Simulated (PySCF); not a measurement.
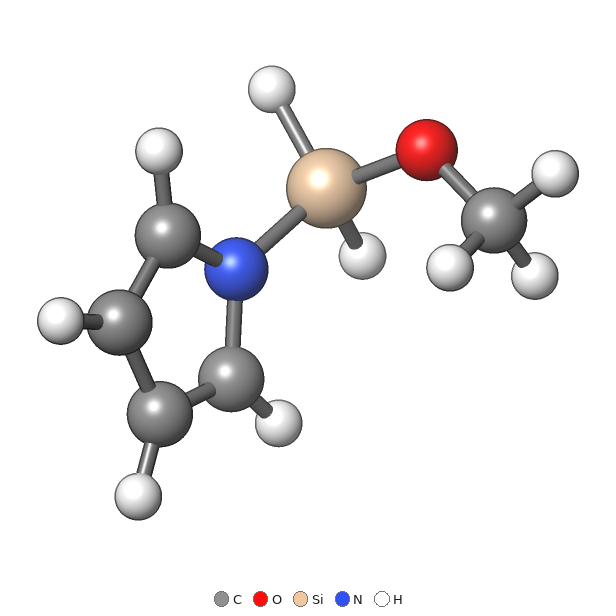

Computed geometry: PBE0-D3(BJ)/def2-SVP optimisation. No frequency run is at hand to confirm it as a minimum. Program: PySCF 2.14.0.

Tabulate HOMO energy (eV), dipole (D), HOMO–LUMO gap (eV) at these levels: PBE0/pcSseg-1 in chloroform (IEF-PCM); PBE0/pcSseg-1 in water (IEF-PCM); ωB97X-D/def2-SVPD; ωB97X-D/def2-SVPD in chloroform (IEF-PCM); ωB97X-D/def2-SVPD in water (IEF-PCM).

| level | HOMO energy (eV) | dipole (D) | HOMO–LUMO gap (eV) |
| --- | --- | --- | --- |
| PBE0/pcSseg-1 in chloroform (IEF-PCM) | −6.34 | 1.56 | 6.71 |
| PBE0/pcSseg-1 in water (IEF-PCM) | −6.40 | 1.71 | 6.74 |
| ωB97X-D/def2-SVPD | −8.11 | 1.18 | 10.08 |
| ωB97X-D/def2-SVPD in chloroform (IEF-PCM) | −8.17 | 1.47 | 10.17 |
| ωB97X-D/def2-SVPD in water (IEF-PCM) | −8.22 | 1.63 | 10.21 |

Wall time of the runs with 17 atoms in the input: PBE0/pcSseg-1 NMR shielding (2 runs), 67 to 78 s each; TDDFT wB97X-D/def2-SVPD (3 runs), 1.7 to 2.1 min each. They ran on one thread (processor not recorded). The times give a sense of scale, and aren't a controlled comparison.
